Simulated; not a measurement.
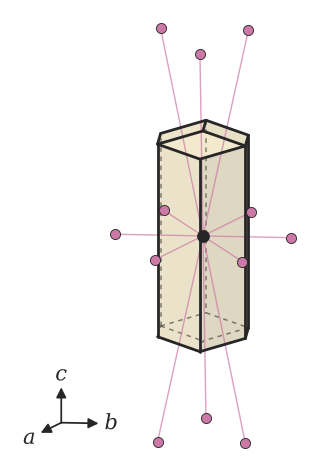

For Sm, the end point of a relaxation at fixed volume with DFT r2SCAN, scalar-relativistic, plane waves, PAW: the Wigner–Seitz cell of the crystal's lattice, with lines to the lattice points that define its faces. The drawing is computed from the coordinates (standard cell, symmetry found to 0.002 Å).

a = 3.831 Å, b = 3.831 Å, c = 27.423 Å, α = 90.00°, β = 90.00°, γ = 120.00°; space group R-3m, No. 166, hexagonal axes.

Question: Which of Fedorov's five parallelohedra is it?

Answer: A rhombic dodecahedron: 12 faces (12 with 4 edges), 24 edges, 14 vertices. Its volume is that of the primitive cell, 116.2 Å³.

Question: Which lattice vectors do the faces bisect?

Answer:
```json
{"example": "a + b", "length (Å)": "3.83", "faces": "6", "edges of each": "4", "area (Å²)": "19.6"}
{"example": "2/3 a + 1/3 b + 1/3 c", "length (Å)": "9.40", "faces": "6", "edges of each": "4", "area (Å²)": "4.4"}
```

A run of the r2SCAN fixed-volume relaxation behind this (3 atoms in its input) needed 12 min (wall time) on 4 threads (processor not recorded). The program was a development build.
